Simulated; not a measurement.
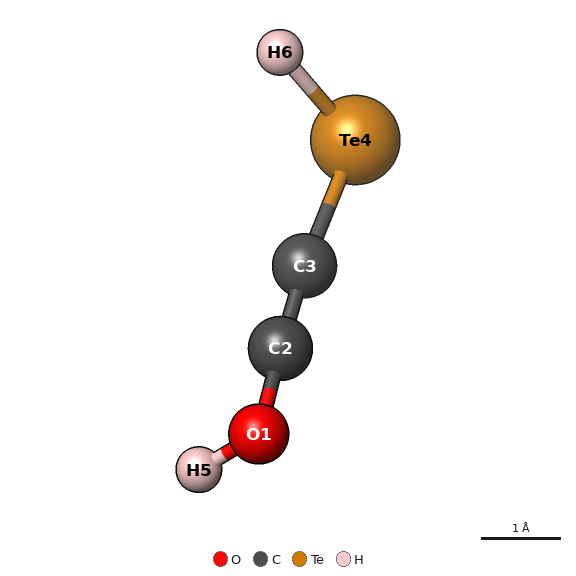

The view is orthographic, and the bar gives the scale. Computed geometry: PBE-D4/def2-SVP optimisation. No frequency run is at hand to confirm it as a minimum.

Reconstruct the coordinates (Å) as seen: x to the right, y up, z towards the viewer, origin at the mean of the atomic positions.

```xyz
6
C2H2OTe
O   -0.27  -1.90   1.01
C    0.01  -0.81   0.34
C    0.32   0.25  -0.21
Te   0.97   1.85  -1.28
H   -1.03  -2.35   0.60
H    0.00   2.97  -0.46
```

Cost: the run behind this (6 atoms in its input) took 14 s (wall time) on 2 threads of Arm Neoverse V2. The host was shared with other jobs. The program was a development build.
